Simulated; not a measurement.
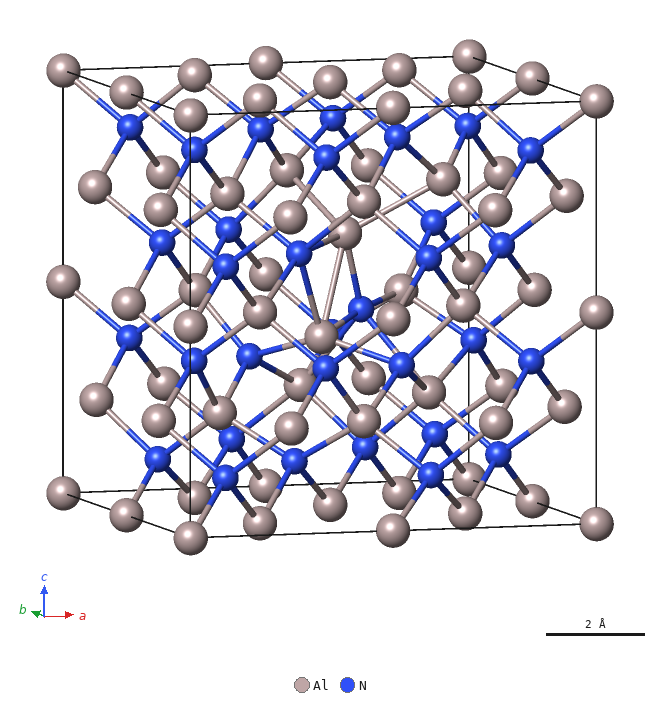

The structure as given in the input (ball-and-stick view of the cell of the calculation, seen slightly off an axis).

**Single-point calculation of Al$_{33}$N$_{32}$ (part 1 of 2)**

System: Al$_{33}$N$_{32}$ (defect cell, 65 atoms in the cell).
Method: DFT, HSE06, PAW, plane waves (unnamed code).

Input file
```yaml
crystal:
  lattice:
    - [8.755444, 0.000000, 0.000000]
    - [0.000000, 8.755444, 0.000000]
    - [0.000000, 0.000000, 8.755444]
  atoms:
    - { symbol: Al, position: [0.002060, 0.002190, 0.998782] }
    - { symbol: Al, position: [0.001501, 0.001630, 0.499264] }
    - { symbol: Al, position: [0.999978, 0.500068, 0.000311] }
    - { symbol: Al, position: [0.006164, 0.502707, 0.499706] }
    - { symbol: Al, position: [0.499943, 0.000080, 0.000276] }
    - { symbol: Al, position: [0.502582, 0.006284, 0.499714] }
    - { symbol: Al, position: [0.502700, 0.502831, 0.007875] }
    - { symbol: Al, position: [0.471459, 0.471580, 0.409749], spin: 0.077 }
    - { symbol: Al, position: [0.555687, 0.555813, 0.643242], spin: 0.077 }
    - { symbol: Al, position: [0.250390, 0.250520, 0.999445] }
    - { symbol: Al, position: [0.250753, 0.250882, 0.498358] }
    - { symbol: Al, position: [0.248123, 0.755607, 0.006005] }
    - { symbol: Al, position: [0.249029, 0.751236, 0.497870] }
    - { symbol: Al, position: [0.755467, 0.248266, 0.006008] }
    - { symbol: Al, position: [0.751100, 0.249162, 0.497871] }
    - { symbol: Al, position: [0.750696, 0.750834, 0.001510] }
    - { symbol: Al, position: [0.757609, 0.757733, 0.479328], spin: 0.077 }
    - { symbol: Al, position: [0.250125, 0.001152, 0.250044] }
    - { symbol: Al, position: [0.248669, 0.005713, 0.749139] }
    - { symbol: Al, position: [0.229619, 0.500294, 0.234794] }
    - { symbol: Al, position: [0.250581, 0.506986, 0.751703] }
    - { symbol: Al, position: [0.755308, 0.006094, 0.245977] }
    - { symbol: Al, position: [0.751889, 0.001410, 0.749726] }
    - { symbol: Al, position: [0.747464, 0.507165, 0.265235], spin: 0.077 }
    - { symbol: Al, position: [0.774318, 0.481154, 0.771330], spin: 0.077 }
    - { symbol: Al, position: [0.001019, 0.250256, 0.250049] }
    - { symbol: Al, position: [0.005583, 0.248783, 0.749138] }
    - { symbol: Al, position: [0.005980, 0.755452, 0.245964] }
    - { symbol: Al, position: [0.001284, 0.752036, 0.749722] }
    - { symbol: Al, position: [0.500169, 0.229724, 0.234780] }
    - { symbol: Al, position: [0.506847, 0.250721, 0.751710] }
    - { symbol: Al, position: [0.507020, 0.747622, 0.265205], spin: 0.077 }
    - { symbol: Al, position: [0.480984, 0.774360, 0.771341], spin: 0.077 }
    - { symbol: N, position: [0.126549, 0.126682, 0.123975] }
    - { symbol: N, position: [0.127994, 0.128114, 0.623627] }
    - { symbol: N, position: [0.117758, 0.630054, 0.114998] }
    - { symbol: N, position: [0.127633, 0.628121, 0.627355] }
    - { symbol: N, position: [0.629926, 0.117858, 0.114982] }
    - { symbol: N, position: [0.627980, 0.127767, 0.627358] }
    - { symbol: N, position: [0.627915, 0.628064, 0.127127], spin: 0.077 }
    - { symbol: N, position: [0.374283, 0.374410, 0.129051] }
    - { symbol: N, position: [0.390864, 0.391009, 0.617633] }
    - { symbol: N, position: [0.377759, 0.878050, 0.127824] }
    - { symbol: N, position: [0.371962, 0.884696, 0.622851] }
    - { symbol: N, position: [0.877911, 0.377894, 0.127834] }
    - { symbol: N, position: [0.884576, 0.372078, 0.622838] }
    - { symbol: N, position: [0.878026, 0.878156, 0.122855] }
    - { symbol: N, position: [0.874037, 0.874162, 0.623913] }
    - { symbol: N, position: [0.373684, 0.126956, 0.374714] }
    - { symbol: N, position: [0.376331, 0.128641, 0.873326] }
    - { symbol: N, position: [0.343113, 0.628748, 0.351162], spin: 0.077 }
    - { symbol: N, position: [0.369884, 0.626246, 0.887860] }
    - { symbol: N, position: [0.880139, 0.126083, 0.375186] }
    - { symbol: N, position: [0.878746, 0.127398, 0.873513] }
    - { symbol: N, position: [0.895561, 0.628856, 0.370752], spin: 0.077 }
    - { symbol: N, position: [0.880898, 0.628148, 0.878196] }
    - { symbol: N, position: [0.126825, 0.373802, 0.374711] }
    - { symbol: N, position: [0.128506, 0.376456, 0.873327] }
    - { symbol: N, position: [0.125958, 0.880280, 0.375186] }
    - { symbol: N, position: [0.127269, 0.878890, 0.873506] }
    - { symbol: N, position: [0.628618, 0.343219, 0.351136], spin: 0.077 }
    - { symbol: N, position: [0.626121, 0.370030, 0.887866] }
    - { symbol: N, position: [0.628717, 0.895663, 0.370771], spin: 0.077 }
    - { symbol: N, position: [0.627999, 0.880988, 0.878167] }
    - { symbol: N, position: [0.613229, 0.613294, 0.455572], spin: 0.077 }
  symmetry: { detect: false }
kpoints:
  mp_grid: { grid: [1, 1, 1], shift: [0.25, 0.25, 0.25] }
hamiltonian:
  xc: hse06
magnetization:
  spin_polarized: true
scf:
  occupations: { method: fermi_dirac, width: 0.01 }
output:
  forces: true
  eigenvalues: true
  populations: true
  eigenstates: { kpoints: [[0.25, 0.25, 0.25]], e_range: [-6.0, 6.0], localisation: true }
  write_density: true
  write_potential: true
  elf: true
  volumetric_format: npy
```

Machine: 8 threads of Intel Xeon, 14 GiB of memory available, shared host.

Run as:
```bash
dft run in.yaml --threads 8 --pin off --max-ram 13300MiB --runs-dir r --events-out ev --progress --plain
```

Log
```
Pseudopotentials: kind: paw
Functional definition: HSE06
  parameter a = 0.25
  parameter omega = 0.11/bohr
  exchange = pbe_x - a*pbe_x_sr(omega) + a*exact_x_sr(omega)
  correlation = pbe_c
Crystal: 65 atoms, lattice volume = 671.173 Å³
Basis set: ecut = 420 eV, 13205 PW (Γ), exchange–correlation on 120×120×120 points (8 copies of the dense FFT grid, shifted against one another)
Bands: 196, of which v1, the nominal top of the filled ones, is band 130 counted from 1 (129 counted from 0)
Symmetry: 1 space group operations
k-points: 1
Non-local potential: Al, projectors of the file, l = 0: 2, l = 1: 2, l = 2: 1
Non-local potential: N, projectors of the file, l = 0: 2, l = 1: 2, l = 2: 1
PAW form: soft (Blöchl's): semilocal exchange-correlation on the pseudo side does not see the compensation charge
PAW frozen core: Al, regenerated for the run's functional, and the local potential with it (the file was generated under x = pbe(κ = 0.804, μ = 0.2195149727645171), c = pbe(β = 0.06672455060314922))
PAW frozen core: N, regenerated for the run's functional, and the local potential with it (the file was generated under x = pbe(κ = 0.804, μ = 0.2195149727645171), c = pbe(β = 0.06672455060314922))
PAW one-centre angular grid: Al, 110 points (default); XC on 64 Gauss nodes
PAW one-centre angular grid: N, 110 points (default); XC on 64 Gauss nodes
Initial density: superposition of atomic densities (chi_scale 0.1, normalization cell, long waves kept (reshape's long-wave potential 0.20 eV rms))
Starting moments: Σ|m| = 1.001 μB on 13 of 65 sites
Initial wavefunctions: pseudopotential atomic-orbital guess
Functional: x = pbe(κ = 0.804, μ = 0.2195149727645171), c = pbe(β = 0.06672455060314922), warm-up for x = pbe(κ = 0.804, μ = 0.2195149727645171) + 0.25 (exact − pbe) at short range (hse, ω = 0.20786987370883472 Å⁻¹), c = pbe(β = 0.06672455060314922); HSE06 as pw.x's `hse` composes it (authors' and Libxc's form: `xc: wpbeh`)
iter 1 solved again at ethr=6.16e-2 eV; its pass at ethr=1.00e-1 eV (dr2=1.60e2 eV) is discarded
SCF iter   1: F=—  HF=-30147.744265 eV  |F-HF|=—  |Δ(HF+E_count)|=         —  Δρ=6.98e-2 (↑6.95e-2 ↓6.98e-2)  dr2=1.60e2  dr2_m=8.14e-2  M=0.940 μB ∫|m|=0.989 μB  β_m=0.30  ethr=6.16e-2  ⟨swp⟩=2.0  Hψ=2282  notcnv=0
preconditioner: auto → none  [insulator: Δε(μ)=0.070 eV  Ē_g=14.232 eV  σ=0.010 eV  W_gap=0.94  n_scr=146 (ndim 8)  ℏωp=23.1 eV  f_vac=0.000  D(μ)=5.79/eV (n_scr^D=26)]
iter 2 solved again at ethr=5.77e-3 eV; its pass at ethr=6.16e-2 eV (dr2=1.49e1 eV) is discarded
SCF iter   2: F=—  HF=-30103.573955 eV  |F-HF|=—  |Δ(HF+E_count)|=    4.42e1  Δρ=2.25e-2 (↑2.25e-2 ↓2.24e-2)  dr2=1.25e1  dr2_m=4.20e-2  M=1.000 μB ∫|m|=1.044 μB  β_m=0.30  ethr=5.77e-3  ⟨swp⟩=8.5  Hψ=1934  notcnv=0  defer=3
eigensolver tolerance schedule: the retry pair's looser diagonalisation over-reported the residual by 0.19 of it (diagonalisation noise at 0.22 of the residual, at the tolerance the schedule requests for it); recorded, not acted on — ethr = c·dr2/N_el stays at c = 1.0e-1
SCF iter   3: F=—  HF=-30101.202404 eV  |F-HF|=—  |Δ(HF+E_count)|=    2.37e0  Δρ=1.49e-2 (↑1.49e-2 ↓1.49e-2)  dr2=2.82e0  dr2_m=1.81e-2  M=1.000 μB ∫|m|=1.049 μB  β_m=0.30  ethr=4.84e-3  ⟨swp⟩=4.0  Hψ=805  notcnv=0
SCF iter   4: F=—  HF=-30100.939064 eV  |F-HF|=—  |Δ(HF+E_count)|=   2.63e-1  Δρ=5.41e-3 (↑5.40e-3 ↓5.41e-3)  dr2=3.87e-1  dr2_m=1.02e-2  M=1.000 μB ∫|m|=1.058 μB  β_m=0.30  ethr=1.09e-3  ⟨swp⟩=7.0  Hψ=888  notcnv=0  defer=3
SCF iter   5: F=—  HF=-30100.942793 eV  |F-HF|=—  |Δ(HF+E_count)|=   3.73e-3  Δρ=1.59e-3 (↑1.59e-3 ↓1.52e-3)  dr2=2.94e-2  dr2_m=5.98e-3  M=1.000 μB ∫|m|=1.067 μB  β_m=0.30  ethr=1.49e-4  ⟨swp⟩=9.0  Hψ=1128  notcnv=0  defer=3
SCF iter   6: F=—  HF=-30100.947877 eV  |F-HF|=—  |Δ(HF+E_count)|=   5.08e-3  Δρ=8.98e-4 (↑8.98e-4 ↓8.71e-4)  dr2=2.62e-3  dr2_m=3.60e-3  M=1.000 μB ∫|m|=1.076 μB  β_m=0.30  ethr=1.14e-5  ⟨swp⟩=8.5  Hψ=1075  notcnv=0  defer=2
Mixer restart at iter 6: flushing history
spin-set hold released at iteration 6 (site moments contracting): the magnetisation degrees of freedom join the quasi-Newton model from the next iteration; the mixer history was flushed
SCF iter   7: F=—  HF=-30100.952430 eV  |F-HF|=—  |Δ(HF+E_count)|=   4.55e-3  Δρ=6.81e-4 (↑6.81e-4 ↓6.50e-4)  dr2=9.40e-4  dr2_m=2.18e-3  M=1.000 μB ∫|m|=1.084 μB  β_m=0.61  ethr=1.01e-6  ⟨swp⟩=7.0  Hψ=877  notcnv=0  defer=2
SCF iter   8: F=—  HF=-30100.959958 eV  |F-HF|=—  |Δ(HF+E_count)|=   7.53e-3  Δρ=3.32e-4 (↑2.95e-4 ↓3.32e-4)  dr2=3.68e-3  dr2_m=2.01e-4  M=1.000 μB ∫|m|=1.108 μB  β_m=0.48  ethr=3.63e-7  ⟨swp⟩=8.5  Hψ=1387  notcnv=0  defer=2
SCF iter   9: F=—  HF=-30100.959806 eV  |F-HF|=—  |Δ(HF+E_count)|=   1.52e-4  Δρ=1.15e-4 (↑1.03e-4 ↓1.15e-4)  dr2=1.25e-4  dr2_m=6.15e-5  M=1.000 μB ∫|m|=1.114 μB  β_m=0.51  ethr=3.63e-7  ⟨swp⟩=7.0  Hψ=1091  notcnv=0  defer=1
SCF iter  10: F=—  HF=-30100.960011 eV  |F-HF|=—  |Δ(HF+E_count)|=   2.05e-4  Δρ=5.39e-5 (↑5.35e-5 ↓5.39e-5)  dr2=3.68e-5  dr2_m=1.33e-5  M=1.000 μB ∫|m|=1.119 μB  β_m=0.49  ethr=4.81e-8  ⟨swp⟩=5.0  Hψ=867  notcnv=0
SCF iter  11: F=-30100.960058 eV  HF=-30100.960049 eV  |F-HF|=8.90e-6  |Δ(HF+E_count)|=   3.82e-5  Δρ=3.23e-5 (↑2.95e-5 ↓3.23e-5)  dr2=6.83e-6  dr2_m=4.64e-6  M=1.000 μB ∫|m|=1.121 μB  ethr=1.42e-8  ⟨swp⟩=4.5  Hψ=821  notcnv=0
SCF 1 stopped early in 11 iterations: F = -30100.960058 eV  dr2 = 6.83e-6
  greatest PAW one-centre occupation: 0.809 electrons in one spin orbital (limit 2), on the N atom at site 64 (counted from 0), in its partial waves of l = 0
Initial density: handed on by an earlier stage of this run
Starting moments: Σ|m| = 1.001 μB on 13 of 65 sites; this step starts from the density that it was given
Initial wavefunctions: those handed on with the density
Functional: x = pbe(κ = 0.804, μ = 0.2195149727645171) + 0.25 (exact − pbe) at short range (hse, ω = 0.20786987370883472 Å⁻¹), c = pbe(β = 0.06672455060314922); HSE06 as pw.x's `hse` composes it (authors' and Libxc's form: `xc: wpbeh`)
Exchange kernel: α = 0.2500, screened, ω = 0.2079 Å⁻¹, Wigner–Seitz truncation, v(0) = 833.9805 eV·Å³, q-mesh 1×1×1, nearest image of the exchange supercell L = 8.76 Å, pair-density grid 45×45×45, without the augmentation charges, whose exchange is taken in its separable form (sized by the pseudopotential files, 60×60×60 at the most)
Frozen-core exchange: fock
SCF iter   1: F=—  HF=-30115.824333 eV  |F-HF|=—  |Δ(HF+E_count)|=         —  Δρ=3.22e-3 (↑3.21e-3 ↓3.22e-3)  dr2=1.64e-1  dr2_m=9.68e-4  M=1.000 μB ∫|m|=1.160 μB  β_m=0.30  ethr=2.64e-8  ⟨swp⟩=18.0  Hψ=3218  notcnv=0
preconditioner: auto → none  [insulator: Δε(μ)=1.332 eV  Ē_g=15.076 eV  σ=0.010 eV  W_gap=1.00  n_scr=146 (ndim 8)  ℏωp=23.1 eV  f_vac=0.000  D(μ)=0.00/eV (n_scr^D=0)]
SCF iter   2: F=—  HF=-30115.888256 eV  |F-HF|=—  |Δ(HF+E_count)|=   6.39e-2  Δρ=2.47e-3 (↑2.47e-3 ↓2.45e-3)  dr2=8.38e-2  dr2_m=9.71e-4  M=1.000 μB ∫|m|=1.168 μB  β_m=0.52  ethr=2.64e-8  ⟨swp⟩=8.0  Hψ=1872  notcnv=0
SCF iter   3: F=—  HF=-30115.854693 eV  |F-HF|=—  |Δ(HF+E_count)|=   3.36e-2  Δρ=5.27e-4 (↑5.19e-4 ↓5.27e-4)  dr2=4.99e-3  dr2_m=1.67e-4  M=1.000 μB ∫|m|=1.180 μB  β_m=0.54  ethr=2.64e-8  ⟨swp⟩=7.0  Hψ=1807  notcnv=0  defer=3
SCF iter   4: F=—  HF=-30115.854067 eV  |F-HF|=—  |Δ(HF+E_count)|=   6.26e-4  Δρ=1.35e-4 (↑1.35e-4 ↓1.16e-4)  dr2=6.12e-4  dr2_m=3.07e-5  M=1.000 μB ∫|m|=1.183 μB  β_m=0.52  ethr=2.64e-8  ⟨swp⟩=6.0  Hψ=1511  notcnv=0
SCF iter   5: F=—  HF=-30115.853942 eV  |F-HF|=—  |Δ(HF+E_count)|=   1.25e-4  Δρ=6.30e-5 (↑6.30e-5 ↓5.95e-5)  dr2=5.56e-5  dr2_m=1.35e-5  M=1.000 μB ∫|m|=1.184 μB  β_m=0.51  ethr=2.64e-8  ⟨swp⟩=6.0  Hψ=1103  notcnv=0
SCF iter   6: F=-30115.853959 eV  HF=-30115.853949 eV  |F-HF|=9.81e-6  |Δ(HF+E_count)|=   6.67e-6  Δρ=3.64e-5 (↑3.64e-5 ↓3.50e-5)  dr2=5.90e-6  dr2_m=6.24e-6  M=1.000 μB ∫|m|=1.185 μB  ethr=2.01e-8  ⟨swp⟩=6.0  Hψ=711  notcnv=0
SCF 2 stopped early in 6 iterations: F = -30115.853959 eV  dr2 = 5.90e-6
  Residual-converged pass: ⟨swp⟩=3.5  Hψ=911  notcnv=0  max |occ|·‖R‖ = 5.1e-6 eV (tolerance 6.7e-6 eV)  dr2=5.84e-6  dr2_m=6.28e-6  dr2_onsite=8.20e-7  max |Δocc| = 0.0e0
hybrid outer 1: dexx = +1.086e-1 eV, tail = 7.44e-5 eV
SCF iter   1: F=—  HF=-30115.853491 eV  |F-HF|=—  |Δ(HF+E_count)|=         —  Δρ=1.97e-5 (↑1.76e-5 ↓1.97e-5)  dr2=5.12e-6  dr2_m=1.14e-6  M=1.000 μB ∫|m|=1.186 μB  β_m=0.30  ethr=1.44e-7  ⟨swp⟩=8.5  Hψ=1025  notcnv=0
preconditioner: auto → none  [insulator: Δε(μ)=1.471 eV  Ē_g=15.075 eV  σ=0.010 eV  W_gap=1.00  n_scr=146 (ndim 8)  ℏωp=23.1 eV  f_vac=0.000  D(μ)=0.00/eV (n_scr^D=0)]
SCF iter   2: F=—  HF=-30115.853493 eV  |F-HF|=—  |Δ(HF+E_count)|=   2.37e-6  Δρ=1.56e-5 (↑1.40e-5 ↓1.56e-5)  dr2=1.62e-6  dr2_m=8.85e-7  M=1.000 μB ∫|m|=1.186 μB  β_m=0.46  ethr=1.85e-9  ⟨swp⟩=6.5  Hψ=947  notcnv=0
SCF iter   3: F=—  HF=-30115.853495 eV  |F-HF|=—  |Δ(HF+E_count)|=   2.24e-6  Δρ=8.69e-6 (↑8.69e-6 ↓8.13e-6)  dr2=5.57e-7  dr2_m=2.83e-7  M=1.000 μB ∫|m|=1.187 μB  β_m=0.49  ethr=6.10e-10  ⟨swp⟩=6.0  Hψ=991  notcnv=0
SCF iter   4: F=—  HF=-30115.853496 eV  |F-HF|=—  |Δ(HF+E_count)|=   1.94e-7  Δρ=5.26e-6 (↑5.26e-6 ↓5.11e-6)  dr2=3.57e-8  dr2_m=1.50e-7  M=1.000 μB ∫|m|=1.187 μB  β_m=0.69  ethr=2.03e-10  ⟨swp⟩=8.0  Hψ=828  notcnv=0
SCF iter   5: F=—  HF=-30115.853496 eV  |F-HF|=—  |Δ(HF+E_count)|=   4.98e-7  Δρ=2.52e-6 (↑2.16e-6 ↓2.52e-6)  dr2=1.11e-7  dr2_m=1.83e-8  M=1.000 μB ∫|m|=1.187 μB  β_m=0.56  ethr=1.12e-11  ⟨swp⟩=7.5  Hψ=1378  notcnv=0
SCF iter   6: F=—  HF=-30115.853496 eV  |F-HF|=—  |Δ(HF+E_count)|=   2.51e-8  Δρ=9.56e-7 (↑8.44e-7 ↓9.56e-7)  dr2=9.29e-9  dr2_m=2.18e-9  M=1.000 μB ∫|m|=1.187 μB  β_m=0.65  ethr=1.12e-11  ⟨swp⟩=8.0  Hψ=957  notcnv=0
SCF iter   7: F=—  HF=-30115.853496 eV  |F-HF|=—  |Δ(HF+E_count)|=   5.37e-9  Δρ=3.15e-7 (↑3.13e-7 ↓3.15e-7)  dr2=2.29e-9  dr2_m=1.70e-10  M=1.000 μB ∫|m|=1.187 μB  β_m=0.65  ethr=3.47e-12  ⟨swp⟩=6.0  Hψ=988  notcnv=0  defer=6
SCF iter   8: F=-30115.853496 eV  HF=-30115.853496 eV  |F-HF|=9.97e-10  |Δ(HF+E_count)|=  8.00e-11  Δρ=2.10e-7 (↑2.10e-7 ↓1.96e-7)  dr2=1.20e-9  dr2_m=3.22e-11  M=1.000 μB ∫|m|=1.187 μB  ethr=1.43e-12 (applied; sched 1.00e-12)  ⟨swp⟩=3.5  Hψ=674  notcnv=0
SCF 3 converged in 8 iterations: F = -30115.853496 eV  dr2 = 1.20e-9
  Residual-converged pass: ⟨swp⟩=3.0  Hψ=754  notcnv=0  max |occ|·‖R‖ = 2.5e-7 eV (tolerance 2.7e-7 eV)  dr2=1.26e-9  dr2_m=3.33e-11  dr2_onsite=4.93e-11  max |Δocc| = 0.0e0
```

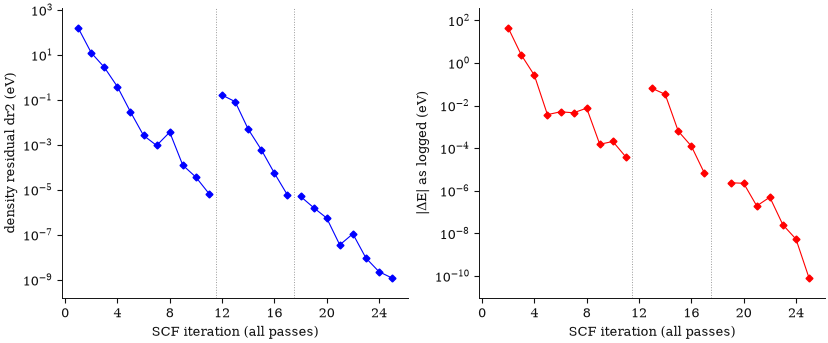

Convergence of the self-consistent field: density residual dr2 and size of the energy change against the SCF iteration. The run starts with a semilocal functional; after that each stretch between dotted lines is one SCF of the hybrid functional between two exact rebuilds of the exchange operator by the outer loop. Early passes are stopped at a loose threshold. The passes take 11, 6 and 8 iterations.

Timing: the HSE06 single point behind this (65 atoms in its input) took 99 s of wall time on 8 threads of Intel Xeon 6975P-C. The machine was shared, so the time is rough. The unnamed code was a development build.
